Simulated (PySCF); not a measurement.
```xyz
13
charge 0, multiplicity 1
C    -1.5698    1.4236   -0.1139
N    -0.2482    2.0377    0.2734
C     0.8142    1.3089    0.3844
C     0.9293   -0.1421    0.5071
As    1.7748   -1.3542   -0.6838
H    -2.1213    1.8161   -0.9543
H    -1.5601    0.3410   -0.3466
H    -2.0828    1.5229    0.8293
H     1.6686    1.9941    0.6130
H     1.6197   -0.3554    1.2231
H    -0.0585   -0.7655    0.6072
H     2.9273   -0.3386   -1.1174
H     1.0507   -0.9080   -2.0238
```

Geometry: a frame of a GFN2-xTB molecular-dynamics simulation, not a minimum.

Describe the molecule in this file.

It has 13 atoms: 3 carbon, 8 hydrogen, 1 arsenic and 1 nitrogen (C3H8AsN). Its SMILES string is `C/N=C\C[AsH2]`. It has no ring. Among its groups: imine. Coordination, clear cases only: 1 C tetrahedral; 1 N bent; 1 C trigonal planar; 1 As trigonal pyramidal.

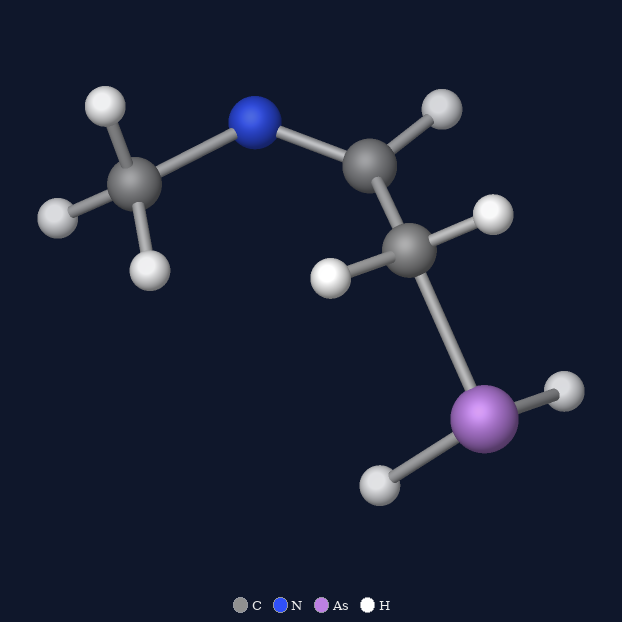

Run time: the PBE0/pcSseg-1 NMR shielding run behind this (13 atoms in its input) took 42 s on one thread (processor not recorded).
